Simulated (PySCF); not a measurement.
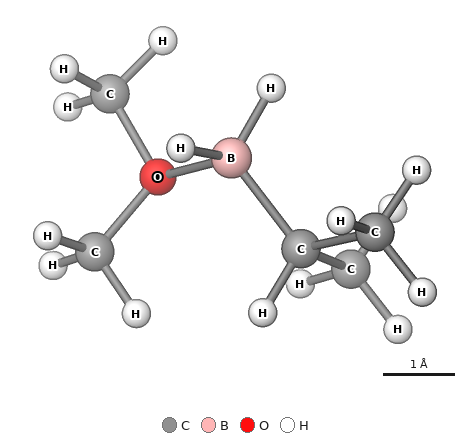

*The structure (ball-and-stick view, seen at a tilt).*

Bond lengths as drawn: B–C 1.63 Å, B–H 1.19 Å, B–O 1.69 Å, C–C 1.53 Å, C–H 1.09 to 1.10 Å and C–O 1.41 Å.

Run report: C$_{5}$H$_{15}$BO (charge +4), NMR shielding calculation

- system: C$_{5}$H$_{15}$BO, charge +4
- method: GIAO PBE0/STO-3G NMR shielding, non-relativistic, gas phase (PySCF 2.14.0)

The run did not end well. The geometry comes from this level: GFN2-xTB.

### The program's output
```
final grid: 159040 points
cycle   1  E = -292.6914447197  dE =  3.346e+00  |g| = 9.121e-01  |ddm| = 5.231e+00
SCF not converged, last energy = -292.6914447197
```

The run was set up as follows.

### Input file
```
{"job": {"kind": "nmr", "xc": "PBE0", "basis": "STO-3G", "pop": false, "scf": {"max_cycle": 1}}, "charge": 4, "multiplicity": 1}
C     -2.341571     0.716802     1.051473
C     -1.173057     0.549470     0.075791
C     -1.652304    -0.234280    -1.149184
B      0.071122    -0.176571     0.833593
O      1.265916    -0.442327    -0.325036
C      2.249050    -1.345475     0.141132
C      1.845881     0.761068    -0.789848
H     -3.188657     1.208494     0.572323
H     -2.669208    -0.254291     1.415303
H     -2.035684     1.311207     1.909262
H     -0.908032     1.560812    -0.263262
H     -1.970967    -1.230879    -0.850971
H     -2.495513     0.262908    -1.631033
H     -0.855557    -0.341262    -1.884105
H     -0.190164    -1.276286     1.195309
H      0.602017     0.493525     1.665130
H      2.958436    -1.565552    -0.662062
H      1.736139    -2.256618     0.438902
H      2.785415    -0.938451     1.004065
H      2.369781     1.286415     0.015083
H      1.040181     1.388427    -1.161493
H      2.546364     0.542250    -1.601222
```

The first line tells a small driver script what to run in PySCF; the rest is the geometry in Å.

Run as:
```bash
OMP_NUM_THREADS=1 python <driver script> task.json out
```

### What the run reported

```tsv
quantity	value
outcome	not converged
total energy	−292.691445 hartree
HOMO	−9.46 eV
LUMO	−9.04 eV
hardware	1 CPU thread, shared host
wall time	2.5 s
peak memory	0.46 GiB
```

Some settings of this run were drawn to be unusual or wrong. The run did not converge. At least one of its steps failed, so the values that rest on that step are not results.

Hardware: one thread of Arm Neoverse N1. The machine was shared with other jobs.
